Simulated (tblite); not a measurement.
Run report: C3H10OSSi3, geometry relaxation (part 1 of 2)

The run: geometry relaxation of C3H10OSSi3. Method and program: GFN2-xTB geometry optimisation, gas phase (tblite 0.8.0).

It belongs to a series of runs on one base structure; here: H on C replaced by ethynyl.

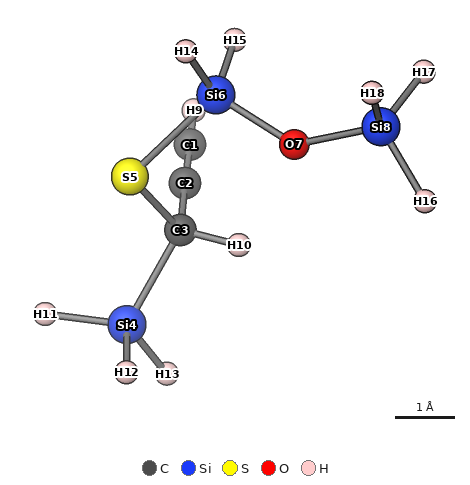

Fig. 1: The input geometry (ball-and-stick view, seen at a tilt; atoms are numbered from 1 in the order of the input). Bond lengths as drawn: C–C 1.19 to 1.49 Å, C–H 1.06 to 1.09 Å, C–S 1.83 Å, C–Si 1.88 Å, H–Si 1.47 to 1.50 Å, O–Si 1.65 Å and S–Si 2.14 Å.

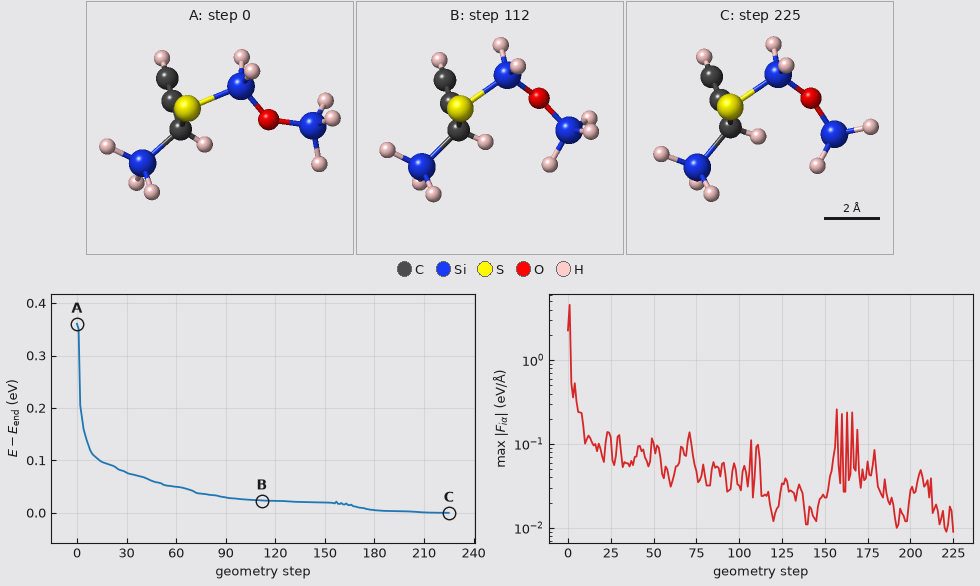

Fig. 2: Frames of the relaxation (ball-and-stick view, seen at a tilt) above the curves, on which the letters mark them (steps are counted from 0).

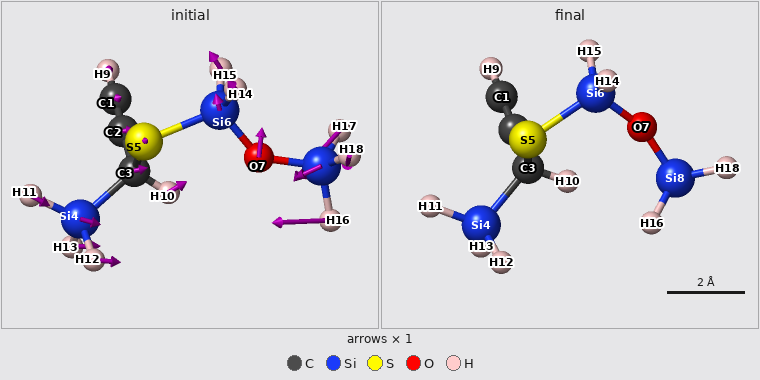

Fig. 3: Before (left) and after (right) the relaxation, at one scale (ball-and-stick view, seen at a tilt). The pink arrows give the displacements, at true length. The largest move after the best rigid fit is that of H17, 1.88 Å. Largest moves by element: H 1.88 Å, O 0.79 Å, Si 0.77 Å, C 0.37 Å, S 0.15 Å. Distances before and after: C2–C3 1.493 → 1.430 Å, Si4–H12 1.503 → 1.461 Å, Si6–H14 1.486 → 1.450 Å, C3–Si4 1.882 → 1.917 Å. Among the angles that change: Si6–O7–Si8 137.9° → 158.2°, H14–Si6–H15 109.9° → 118.0°, H12–Si4–H13 105.5° → 111.1°. Over 225 geometry steps the energy falls by 0.361 eV. The largest force component goes from 2.3 to 0.009 eV/Å. (Atoms are counted from 1 in the order of the input.)

The input and output of the run follow.

Input:
```
{"job": {"kind": "relax", "xc": "GFN2-xTB", "basis": "xTB"}, "charge": 0, "multiplicity": 1}
C     -1.766400     1.290100    -2.442600
C     -1.635000     0.721100    -1.407000
C     -1.424200     0.004200    -0.114000
Si    -3.040300    -0.631700     0.611100
S     -0.653300     1.098300     1.136600
Si     1.388400     1.165000     0.511300
O      1.939000    -0.387300     0.427000
Si     3.365600    -1.169200     0.124100
H     -1.899700     1.806300    -3.364000
H     -0.792600    -0.864000    -0.275300
H     -4.019100     0.447000     0.904700
H     -2.795800    -1.402400     1.878500
H     -3.697600    -1.588200    -0.313000
H      2.183700     1.924900     1.510600
H      1.491100     1.816000    -0.814700
H      3.134900    -2.637000     0.195200
H      3.838700    -0.803100    -1.231100
H      4.373600    -0.783800     1.124500
```

The first line tells a small driver script what to run in tblite; the rest is the geometry in Å.

Command:
```bash
OMP_NUM_THREADS=1 python <driver script> task.json out
```

Log:
```
step      E/eV     max force
  0    -655.09334    2.676
  1    -655.10294    5.218
  2    -655.24916    0.609
  3    -655.27155    0.472
  4    -655.29372    0.642
  5    -655.30557    0.389
  6    -655.31618    0.257
  7    -655.32551    0.280
  8    -655.33444    0.329
  9    -655.34023    0.179
 10    -655.34401    0.113
 11    -655.34674    0.148
 12    -655.34953    0.190
 13    -655.35229    0.164
 14    -655.35471    0.142
 15    -655.35663    0.129
 16    -655.35799    0.120
 17    -655.35908    0.098
 18    -655.36021    0.122
 19    -655.36135    0.104
 20    -655.36235    0.085
 21    -655.36329    0.082
 22    -655.36443    0.119
 23    -655.36615    0.171
 24    -655.36852    0.171
 25    -655.37082    0.150
 26    -655.37226    0.078
 27    -655.37309    0.071
 28    -655.37403    0.096
 29    -655.37547    0.136
 30    -655.37723    0.141
 31    -655.37874    0.084
 32    -655.37966    0.064
 33    -655.38029    0.062
 34    -655.38097    0.073
 35    -655.38181    0.071
 36    -655.38270    0.075
 37    -655.38349    0.064
 38    -655.38419    0.064
 39    -655.38491    0.080
 40    -655.38576    0.088
 41    -655.38683    0.095
 42    -655.38815    0.096
 43    -655.38966    0.100
 44    -655.39118    0.097
 45    -655.39256    0.088
 46    -655.39376    0.081
 47    -655.39484    0.070
 48    -655.39573    0.066
 49    -655.39595    0.130
 50    -655.39696    0.120
 51    -655.39760    0.097
 52    -655.39993    0.104
 53    -655.40090    0.105
 54    -655.40185    0.070
 55    -655.40218    0.046
 56    -655.40252    0.045
 57    -655.40293    0.072
 58    -655.40349    0.072
 59    -655.40396    0.052
 60    -655.40424    0.045
 61    -655.40446    0.048
 62    -655.40488    0.054
 63    -655.40541    0.073
 64    -655.40612    0.070
 65    -655.40693    0.071
 66    -655.40788    0.104
 67    -655.40875    0.103
 68    -655.40980    0.100
 69    -655.41089    0.097
 70    -655.41187    0.145
 71    -655.41376    0.175
 72    -655.41546    0.124
 73    -655.41660    0.074
 74    -655.41694    0.061
 75    -655.41721    0.062
 76    -655.41743    0.050
 77    -655.41780    0.044
 78    -655.41828    0.059
 79    -655.41893    0.079
 80    -655.41954    0.056
 81    -655.41992    0.049
 82    -655.42011    0.044
 83    -655.42031    0.045
 84    -655.42069    0.064
 85    -655.42138    0.081
 86    -655.42230    0.080
 87    -655.42306    0.062
 88    -655.42353    0.055
 89    -655.42390    0.060
 90    -655.42445    0.071
 91    -655.42521    0.075
 92    -655.42584    0.052
 93    -655.42613    0.029
 94    -655.42626    0.031
 95    -655.42641    0.033
 96    -655.42669    0.056
 97    -655.42711    0.073
 98    -655.42753    0.067
 99    -655.42782    0.040
100    -655.42801    0.040
101    -655.42820    0.042
102    -655.42843    0.049
103    -655.42871    0.061
104    -655.42901    0.055
105    -655.42926    0.038
106    -655.42942    0.053
107    -655.42946    0.138
108    -655.42959    0.027
109    -655.42969    0.041
110    -655.42992    0.102
111    -655.43019    0.108
112    -655.43048    0.072
113    -655.43065    0.027
114    -655.43074    0.033
115    -655.43079    0.037
116    -655.43087    0.027
117    -655.43096    0.030
118    -655.43104    0.022
119    -655.43109    0.025
120    -655.43114    0.017
121    -655.43117    0.015
122    -655.43121    0.018
123    -655.43125    0.019
124    -655.43134    0.027
125    -655.43148    0.037
126    -655.43170    0.038
127    -655.43196    0.041
128    -655.43220    0.037
129    -655.43241    0.030
130    -655.43261    0.035
131    -655.43278    0.030
132    -655.43292    0.031
133    -655.43302    0.023
134    -655.43313    0.029
135    -655.43327    0.034
136    -655.43342    0.035
137    -655.43353    0.033
138    -655.43359    0.017
139    -655.43363    0.014
140    -655.43366    0.013
141    -655.43371    0.021
142    -655.43375    0.020
143    -655.43380    0.016
144    -655.43384    0.016
145    -655.43388    0.014
146    -655.43391    0.020
147    -655.43397    0.025
148    -655.43404    0.026
149    -655.43413    0.027
150    -655.43422    0.025
151    -655.43432    0.025
152    -655.43441    0.034
153    -655.43455    0.046
154    -655.43474    0.052
155    -655.43516    0.084
156    -655.43596    0.110
157    -655.43259    0.264
158    -655.43673    0.070
159    -655.43714    0.045
160    -655.43516    0.233
161    -655.43774    0.032
162    -655.43808    0.033
163    -655.43605    0.244
164    -655.43891    0.046
165    -655.43942    0.052
166    -655.43834    0.244
167    -655.44101    0.058
168    -655.44175    0.052
169    -655.44227    0.151
170    -655.44352    0.055
171    -655.44389    0.040
172    -655.44444    0.078
173    -655.44484    0.040
174    -655.44527    0.043
175    -655.44645    0.062
176    -655.44713    0.049
177    -655.44760    0.053
178    -655.44821    0.065
179    -655.44819    0.090
180    -655.44889    0.057
181    -655.44913    0.038
182    -655.44946    0.031
183    -655.44971    0.032
184    -655.44996    0.029
185    -655.45012    0.041
186    -655.45022    0.026
187    -655.45032    0.024
188    -655.45041    0.021
189    -655.45049    0.027
190    -655.45055    0.023
191    -655.45059    0.016
192    -655.45063    0.012
193    -655.45068    0.016
194    -655.45073    0.022
195    -655.45080    0.020
196    -655.45087    0.016
197    -655.45093    0.014
198    -655.45098    0.015
199    -655.45106    0.025
200    -655.45117    0.034
201    -655.45130    0.035
202    -655.45145    0.030
203    -655.45161    0.038
204    -655.45182    0.044
205    -655.45209    0.044
206    -655.45237    0.055
207    -655.45261    0.049
208    -655.45281    0.033
209    -655.45299    0.033
210    -655.45316    0.044
211    -655.45330    0.029
212    -655.45339    0.041
213    -655.45347    0.018
214    -655.45356    0.025
215    -655.45361    0.026
216    -655.45368    0.021
217    -655.45373    0.016
218    -655.45378    0.013
219    -655.45381    0.018
220    -655.45383    0.012
221    -655.45385    0.012
222    -655.45387    0.013
223    -655.45390    0.021
224    -655.45392    0.018
225    -655.45394    0.010
```

Trajectory as extended XYZ (Å, eV, eV/Å), 12 of the 226 frames kept, from step=0 to step=225:
```
18
Properties=species:S:1:pos:R:3:forces:R:3 step=0 energy=-655.09334
C    -1.7664    1.2901   -2.4426   -0.1630   0.7430  -1.2420
C    -1.6350    0.7211   -1.4070    0.4820  -1.3480   2.2610
C    -1.4242    0.0042   -0.1140   -0.2320   0.7770  -1.6860
Si   -3.0403   -0.6317    0.6111   -1.3290  -0.5320   0.8630
S    -0.6533    1.0983    1.1366    0.2770   0.1530   0.1600
Si    1.3884    1.1650    0.5113    0.5910  -0.1290  -0.0780
O     1.9390   -0.3873    0.4270    0.4560   0.3720  -0.1740
Si    3.3656   -1.1692    0.1241   -0.0600  -0.2050  -0.1220
H    -1.8997    1.8063   -3.3640    0.0520  -0.2710   0.4890
H    -0.7926   -0.8640   -0.2753    0.3650   0.0610  -0.1070
H    -4.0191    0.4470    0.9047    0.4290  -0.2010  -0.1370
H    -2.7958   -1.4024    1.8785    0.0800   0.3990  -0.5370
H    -3.6976   -1.5882   -0.3130    0.2690   0.2370   0.0170
H     2.1837    1.9249    1.5106   -0.4640  -0.3680  -0.3030
H     1.4911    1.8160   -0.8147   -0.0700  -0.3180   0.3380
H     3.1349   -2.6370    0.1952   -0.2200   0.5620   0.0310
H     3.8387   -0.8031   -1.2311   -0.2140   0.0050   0.3220
H     4.3736   -0.7838    1.1245   -0.2480   0.0630  -0.0960
18
Properties=species:S:1:pos:R:3:forces:R:3 step=20 energy=-655.36235
C    -1.7597    1.2788   -2.3797    0.0160   0.0110  -0.0040
C    -1.5906    0.6673   -1.3631   -0.0320  -0.0350   0.0710
C    -1.4139   -0.0321   -0.1282   -0.0070  -0.0440   0.0210
Si   -3.0681   -0.6535    0.6273    0.0210   0.0150  -0.0460
S    -0.6314    1.0611    1.1525    0.0200   0.0080  -0.0150
Si    1.3875    1.1656    0.4792   -0.0190  -0.0190   0.0050
O     1.9933   -0.3328    0.3672    0.0450   0.0270  -0.0170
Si    3.3707   -1.1620    0.1040    0.0140  -0.0190   0.0020
H    -1.9008    1.7928   -3.2813   -0.0030   0.0360  -0.0420
H    -0.7277   -0.8672   -0.2754    0.0420  -0.0250   0.0250
H    -3.9399    0.4931    0.8687    0.0360  -0.0170   0.0030
H    -2.7348   -1.3624    1.8627   -0.0230   0.0100  -0.0440
H    -3.6611   -1.5518   -0.3705    0.0080   0.0000   0.0310
H     2.0608    1.8861    1.5425    0.0130   0.0410  -0.0260
H     1.4657    1.7406   -0.8546   -0.0330   0.0460   0.0260
H     2.9349   -2.5465    0.2272   -0.0160  -0.0040  -0.0020
H     3.8579   -0.8123   -1.2303   -0.0360  -0.0190   0.0140
H     4.3484   -0.7585    1.1137   -0.0470  -0.0110  -0.0030
18
Properties=species:S:1:pos:R:3:forces:R:3 step=41 energy=-655.38683
C    -1.6963    1.2636   -2.3038    0.0210  -0.0030  -0.0080
C    -1.5061    0.6039   -1.3206   -0.0220   0.0320  -0.0420
C    -1.3314   -0.1136   -0.0970    0.0560   0.0440   0.0280
Si   -3.0150   -0.6970    0.6027   -0.0360  -0.0130   0.0120
S    -0.6074    0.9968    1.2062   -0.0230   0.0100   0.0130
Si    1.3577    1.2974    0.4430    0.0640  -0.0260  -0.0050
O     2.0441   -0.1524    0.2569    0.0050  -0.0640  -0.0050
Si    3.2866   -1.1869    0.0940    0.0130  -0.0270  -0.0190
H    -1.8493    1.8131   -3.1840    0.0130  -0.0070   0.0000
H    -0.6253   -0.9335   -0.2311    0.0030  -0.0180   0.0160
H    -3.8213    0.4989    0.8135   -0.0350   0.0060   0.0380
H    -2.7624   -1.4310    1.8387    0.0090  -0.0020   0.0130
H    -3.6324   -1.5584   -0.4062    0.0000  -0.0450  -0.0390
H     2.0554    2.0386    1.4737   -0.0110   0.0400   0.0310
H     1.3173    1.9117   -0.8721   -0.0250   0.0250  -0.0240
H     2.6952   -2.5156    0.2616   -0.0080   0.0940  -0.0100
H     3.8188   -0.9600   -1.2499    0.0070  -0.0330   0.0430
H     4.2631   -0.8692    1.1360   -0.0300  -0.0130  -0.0420
```

Run time: the GFN2-xTB geometry optimisation behind this (18 atoms in its input) needed 2 s on one thread of Arm Neoverse V2, with a peak memory of 0.18 GiB. The host was shared with other jobs, which can slow a run.
